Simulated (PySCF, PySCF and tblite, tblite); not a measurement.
# C4H18OSi5: conformers and averaged spectra, part 2 of 2

PySCF and tblite. Atoms count from 0. The steps go on from the part before.

## 4. Boltzmann average: properties at B3LYP/pcSseg-1 in acetonitrile

The job: settings as JSON, then the geometry in Å.

```
{"job": {"study": "conf", "smiles": "C[Si]1(C)[SiH2][Si](C)(C)[SiH]1O[SiH3]", "search": {"seed": 1117, "n_embed": 60, "ff_keep": 14, "window": 2.0, "nmax": 6, "temps": [150, 200, 250, 298.15, 450], "t_ref": 298.15, "order": 0.0005, "w0": 100.0}, "level": {"nmr": {"xc": "B3LYP", "basis": "pcSseg-1", "solvent": "acetonitrile"}}, "kind": "conf"}, "charge": 0, "multiplicity": 1}
C      2.396795     2.030441    -0.324411
Si     1.654194     0.440422     0.443473
C      3.090397    -0.440186     1.353709
Si    -0.276016     0.718854     1.822831
Si    -1.396384    -0.939665     0.519181
C     -1.649225    -2.581617     1.471721
C     -3.110554    -0.454485    -0.185110
Si     0.412514    -0.958859    -1.022573
O     -0.052281     0.003612    -2.281066
Si    -0.693099     1.324633    -2.927768
H      3.262761     1.812038    -0.944863
H      2.706475     2.751217     0.428328
H      1.655827     2.510729    -0.957402
H      3.897326    -0.718609     0.682197
H      3.514232     0.191275     2.128192
H      2.735194    -1.347614     1.832248
H     -0.132022     0.475164     3.269528
H     -0.883075     2.062203     1.813102
H     -0.714618    -2.908600     1.916962
H     -2.368944    -2.464852     2.275859
H     -2.004219    -3.382923     0.830228
H     -3.828641    -0.215183     0.595413
H     -3.538117    -1.249748    -0.791190
H     -3.009830     0.420507    -0.821227
H      0.909046    -2.098985    -1.813179
H     -1.865355     0.897495    -3.687833
H     -1.070938     2.231286    -1.836980
H      0.337656     1.918807    -3.775156
```

What it wrote:

```text
conformer  sym    E(xTB)   E(DFT)   G(298.15 K)  weight  dipole/D
    1     Cs      0.000    0.000    0.000   1.0000    0.675

mean shielding (ppm) by class
class atoms           150 K      200 K      250 K   298.15 K      450 K
  0 C  0,6          182.663    182.663    182.663    182.663    182.663
  1 Si 1,4          339.431    339.431    339.431    339.431    339.431
  2 C  2,5          185.251    185.251    185.251    185.251    185.251
  3 Si 3            431.073    431.073    431.073    431.073    431.073
  4 Si 7            312.618    312.618    312.618    312.618    312.618
  5 O  8            346.135    346.135    346.135    346.135    346.135
  6 Si 9            385.639    385.639    385.639    385.639    385.639
  7 H  10,11,12       31.23      31.23      31.23      31.23      31.23
  8 H  13,14,15      31.539     31.539     31.539     31.539     31.539
  9 H  16            28.388     28.388     28.388     28.388     28.388
 10 H  17            28.355     28.355     28.355     28.355     28.355
 11 H  24            25.522     25.522     25.522     25.522     25.522
 12 H  25,26,27      26.883     26.883     26.883     26.883     26.883
```

Wall time 98 s (1 thread of AMD EPYC 9R45, shared host). This counts the runs that the step sums up.

The search (ETKDG, MMFF94s, GFN2-xTB) embedded 60 structures, kept 4 distinct ones after the force field and 1 after xTB; 1 was carried on (window 2.0 kcal/mol at the search's own energies). Energies: B3LYP/pcSseg-1 in acetonitrile with D3(BJ).

The conformers at 298 K:

```csv
no.,group,mirror pair,ΔE xTB,ΔE DFT,ΔG,weight (%),μ (D),Si1–Si7–O8–Si9 (°),"A, B, C (GHz)"
1,Cs,no,0.00,0.00,0.00,100.0,0.68,-49,"0.61, 0.59, 0.39"
```

Energies in kcal/mol. ΔG holds xTB vibrations and rotation, symmetry numbers and mirror pairs.

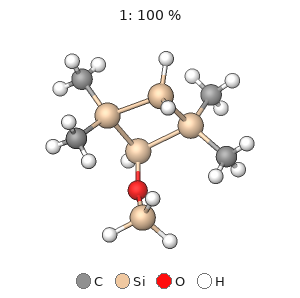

The one conformer.

Shifts against references run at the same level (29Si TMS 334.2, 1H TMS 31.81, 13C TMS 182.8 ppm of shielding), by class of atoms, at 298 K:

```
                   atoms                                                    environment    average
                  C0, C6                                     methyl carbon bonded to Si        0.2
                  C2, C5                                     methyl carbon bonded to Si       -2.4
                     H24  hydrogen on a silicon bonded to O, 2 Si, in a 4-membered ring       6.29
           H25, H26, H27                              hydrogen on a silicon bonded to O       4.93
                     H17     hydrogen on a silicon bonded to 2 Si, in a 4-membered ring       3.45
                     H16     hydrogen on a silicon bonded to 2 Si, in a 4-membered ring       3.42
H10, H11, H12 and 3 more                       hydrogen on a methyl carbon bonded to Si       0.58
H13, H14, H15 and 3 more                       hydrogen on a methyl carbon bonded to Si       0.27
                     Si7             silicon bonded to O, 2 Si, H, in a 4-membered ring       21.6
                Si1, Si4              silicon bonded to 2 C, 2 Si, in a 4-membered ring       -5.2
                     Si9                                       silicon bonded to O, 3 H      -51.4
                     Si3              silicon bonded to 2 Si, 2 H, in a 4-membered ring      -96.9
                      O8                                          oxygen bonded to 2 Si  346.1 (σ)
```

Effective distances for nuclear Overhauser effects, ⟨r⁻⁶⟩^(−1/6) over all pairs of two classes (Å): H16···H17 2.28; H10···H25 3.69; H13···H16 3.96.

## 5. Shieldings, conformer 1: B97-D/6-31G*

The job: settings as JSON, then the geometry in Å.

```
{"job": {"xc": "B97-D", "basis": "6-31G*", "grid": 1, "kind": "nmr", "pop": false}, "charge": 0, "multiplicity": 1}
C      2.396795     2.030441    -0.324411
Si     1.654194     0.440422     0.443473
C      3.090397    -0.440186     1.353709
Si    -0.276016     0.718854     1.822831
Si    -1.396384    -0.939665     0.519181
C     -1.649225    -2.581617     1.471721
C     -3.110554    -0.454485    -0.185110
Si     0.412514    -0.958859    -1.022573
O     -0.052281     0.003612    -2.281066
Si    -0.693099     1.324633    -2.927768
H      3.262761     1.812038    -0.944863
H      2.706475     2.751217     0.428328
H      1.655827     2.510729    -0.957402
H      3.897326    -0.718609     0.682197
H      3.514232     0.191275     2.128192
H      2.735194    -1.347614     1.832248
H     -0.132022     0.475164     3.269528
H     -0.883075     2.062203     1.813102
H     -0.714618    -2.908600     1.916962
H     -2.368944    -2.464852     2.275859
H     -2.004219    -3.382923     0.830228
H     -3.828641    -0.215183     0.595413
H     -3.538117    -1.249748    -0.791190
H     -3.009830     0.420507    -0.821227
H      0.909046    -2.098985    -1.813179
H     -1.865355     0.897495    -3.687833
H     -1.070938     2.231286    -1.836980
H      0.337656     1.918807    -3.775156
```

What it wrote:

```text
final grid: 102456 points
cycle   1  E = -1685.3845049151  dE =  4.824e-01  |g| = 1.181e+00  |ddm| = 4.740e+00
cycle   2  E = -1684.0977627771  dE =  1.287e+00  |g| = 2.597e+00  |ddm| = 4.603e+00
cycle   3  E = -1685.6434253210  dE = -1.546e+00  |g| = 4.773e-01  |ddm| = 4.106e+00
cycle   4  E = -1685.6981691639  dE = -5.474e-02  |g| = 1.475e-01  |ddm| = 7.997e-01
cycle   5  E = -1685.7029512838  dE = -4.782e-03  |g| = 4.796e-02  |ddm| = 2.112e-01
cycle   6  E = -1685.7038056699  dE = -8.544e-04  |g| = 1.152e-02  |ddm| = 9.303e-02
cycle   7  E = -1685.7038507214  dE = -4.505e-05  |g| = 2.957e-03  |ddm| = 2.248e-02
cycle   8  E = -1685.7038537948  dE = -3.073e-06  |g| = 6.634e-04  |ddm| = 5.572e-03
cycle   9  E = -1685.7038539237  dE = -1.289e-07  |g| = 1.521e-04  |ddm| = 1.098e-03
cycle  10  E = -1685.7038539285  dE = -4.720e-09  |g| = 9.351e-05  |ddm| = 3.250e-04
cycle  11  E = -1685.7038539311  dE = -2.593e-09  |g| = 2.732e-05  |ddm| = 1.520e-04
cycle  12  E = -1685.7038539313  dE = -2.337e-10  |g| = 2.518e-06  |ddm| = 4.110e-05
converged SCF energy = -1685.7038539313

GIAO shielding tensors (ppm)
atom      isotropic    diamagn.    paramagn.     s11        s22        s33       span
  0 C      190.324     252.041     -61.717    184.370    190.282    196.321     11.952
  1 Si     407.051     883.929    -476.878    378.211    406.144    436.797     58.586
  2 C      192.872     250.068     -57.196    189.402    192.769    196.445      7.043
  3 Si     481.214     888.365    -407.152    445.502    477.340    520.799     75.298
  4 Si     406.888     883.950    -477.062    378.177    405.839    436.648     58.471
  5 C      192.857     250.063     -57.207    189.486    192.779    196.305      6.820
  6 C      190.181     252.081     -61.901    184.403    190.065    196.074     11.671
  7 Si     374.568     885.837    -511.269    301.777    389.404    432.523    130.746
  8 O      345.149     395.152     -50.003    255.734    381.364    398.350    142.615
  9 Si     432.117     883.245    -451.128    394.706    405.933    495.711    101.005
 10 H       32.153      31.340       0.812     28.352     29.208     38.899     10.547
 11 H       32.014      31.038       0.975     27.928     29.565     38.547     10.619
 12 H       31.767      33.707      -1.940     26.808     31.144     37.350     10.543
 13 H       32.316      30.752       1.563     28.032     29.697     39.218     11.186
 14 H       32.198      30.287       1.911     28.127     29.724     38.742     10.615
 15 H       32.357      32.156       0.201     27.360     31.495     38.217     10.857
 16 H       28.784      32.997      -4.213     25.747     26.636     33.970      8.223
 17 H       28.658      34.194      -5.536     26.154     26.463     33.357      7.203
 18 H       32.354      32.152       0.202     27.360     31.485     38.218     10.858
 19 H       32.200      30.303       1.897     28.122     29.734     38.743     10.622
 20 H       32.309      30.745       1.564     28.026     29.693     39.209     11.183
 21 H       32.011      31.047       0.964     27.937     29.558     38.540     10.603
 22 H       32.139      31.397       0.742     28.387     29.162     38.868     10.480
 23 H       31.760      33.760      -2.000     26.844     31.106     37.329     10.484
 24 H       25.737      31.629      -5.892     22.357     24.749     30.105      7.747
 25 H       27.246      30.551      -3.305     23.594     25.419     32.726      9.132
 26 H       27.150      34.556      -7.406     24.118     26.714     30.618      6.500
 27 H       27.245      30.500      -3.254     23.588     25.373     32.775      9.187
```

Wall time 48 s (1 thread of AMD EPYC 9R45, shared host); peak memory 1.1 GiB.

This run: HOMO -5.21 eV, LUMO -1.68 eV; dipole 0.46 D.

## 6. The ensemble: properties at B97-D/6-31G*

The job, as its differences from that of step 4:

```diff
@@ -1,2 +1,2 @@
-{"job": {"study": "conf", "smiles": "C[Si]1(C)[SiH2][Si](C)(C)[SiH]1O[SiH3]", "search": {"seed": 1117, "n_embed": 60, "ff_keep": 14, "window": 2.0, "nmax": 6, "temps": [150, 200, 250, 298.15, 450], "t_ref": 298.15, "order": 0.0005, "w0": 100.0}, "level": {"nmr": {"xc": "B3LYP", "basis": "pcSseg-1", "solvent": "acetonitrile"}}, "kind": "conf"}, "charge": 0, "multiplicity": 1}
+{"job": {"study": "conf", "smiles": "C[Si]1(C)[SiH2][Si](C)(C)[SiH]1O[SiH3]", "search": {"seed": 1117, "n_embed": 60, "ff_keep": 14, "window": 2.0, "nmax": 6, "temps": [150, 200, 250, 298.15, 450], "t_ref": 298.15, "order": 0.0005, "w0": 100.0}, "level": {"nmr": {"xc": "B97-D", "basis": "6-31G*", "grid": 1}, "change": "B97-D/6-31G*; grid level 1", "top": 4}, "kind": "conf"}, "charge": 0, "multiplicity": 1}
 C      2.396795     2.030441    -0.324411
```

What it wrote:

```text
conformer  sym    E(xTB)   E(DFT)   G(298.15 K)  weight  dipole/D
    1     Cs      0.000    0.000    0.000   1.0000    0.455

mean shielding (ppm) by class
class atoms           150 K      200 K      250 K   298.15 K      450 K
  0 C  0,6          190.252    190.252    190.252    190.252    190.252
  1 Si 1,4          406.969    406.969    406.969    406.969    406.969
  2 C  2,5          192.864    192.864    192.864    192.864    192.864
  3 Si 3            481.214    481.214    481.214    481.214    481.214
  4 Si 7            374.568    374.568    374.568    374.568    374.568
  5 O  8            345.149    345.149    345.149    345.149    345.149
  6 Si 9            432.117    432.117    432.117    432.117    432.117
  7 H  10,11,12      31.974     31.974     31.974     31.974     31.974
  8 H  13,14,15      32.289     32.289     32.289     32.289     32.289
  9 H  16            28.784     28.784     28.784     28.784     28.784
 10 H  17            28.658     28.658     28.658     28.658     28.658
 11 H  24            25.737     25.737     25.737     25.737     25.737
 12 H  25,26,27      27.214     27.214     27.214     27.214     27.214
```

Wall time 48 s (1 thread of AMD EPYC 9R45, shared host). This counts the runs that the step sums up.

Against the first level, at 298 K (shieldings, ppm; largest changes first):

```csv
atoms,B3LYP/pcSseg-1 in acetonitrile,B97-D/6-31G*,change
"Si1, Si4",339.4,407.0,+67.5
Si7,312.6,374.6,+61.9
Si3,431.1,481.2,+50.1
Si9,385.6,432.1,+46.5
"C2, C5",185.3,192.9,+7.6
"C0, C6",182.7,190.3,+7.6
O8,346.1,345.1,-1.0
"H13, H14, H15 and 3 more",31.54,32.29,+0.75
"H10, H11, H12 and 3 more",31.23,31.97,+0.74
H16,28.39,28.78,+0.40
```

Weights: from B3LYP/pcSseg-1 in acetonitrile energies 1: 100 %; from B97-D/6-31G* energies 1: 100 % (with a dispersion term where the level has one and the same thermal terms, so they don't follow from the SCF energies alone). Times: 98 s and 48 s.

## 7. What came out

This closing draws on all 2 parts.

```
                                             quantity                                                 value
                                           conformers  1; the first in weight is no. 1 (Cs), 100 % at 298 K
                              root-mean-square dipole                                                0.68 D
 averaged 13C shifts (B3LYP/pcSseg-1 in acetonitrile)                                         0.2, -2.4 ppm
  averaged 1H shifts (B3LYP/pcSseg-1 in acetonitrile)                6.29, 4.93, 3.45, 3.42, 0.58, 0.27 ppm
averaged 29Si shifts (B3LYP/pcSseg-1 in acetonitrile)                          21.6, -5.2, -51.4, -96.9 ppm
```

In words: The search found one conformer in the window, so the averages are its own values. Between B3LYP/pcSseg-1 in acetonitrile and B97-D/6-31G*, Si1 changes most, by 67.5 ppm of raw shielding.
